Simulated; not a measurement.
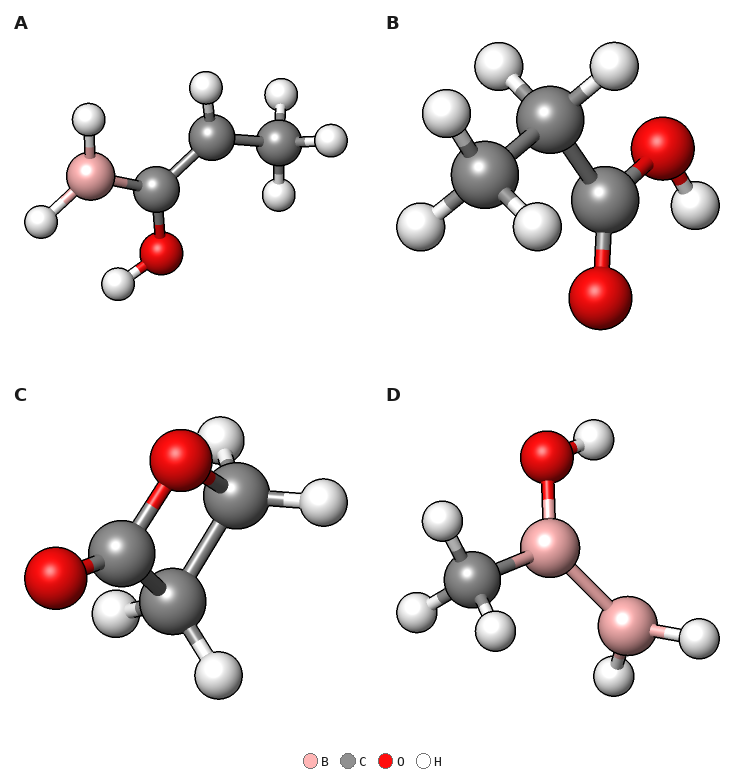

The picture comes from a calculation with the program.

Which panel belongs to which SMILES?
(1) BB(C)O
(2) O=C1CCO1
(3) CCC(=O)O
(4) B/C(O)=C/C

Answer. A is (4), B is (3), C is (2), D is (1).

Cost: 4 timed runs behind this (inputs of 9 to 12 atoms) took 13 to 96 s of wall time each, on 2 to 4 threads of Arm Neoverse V1. The hosts were shared, and the program was a development build.
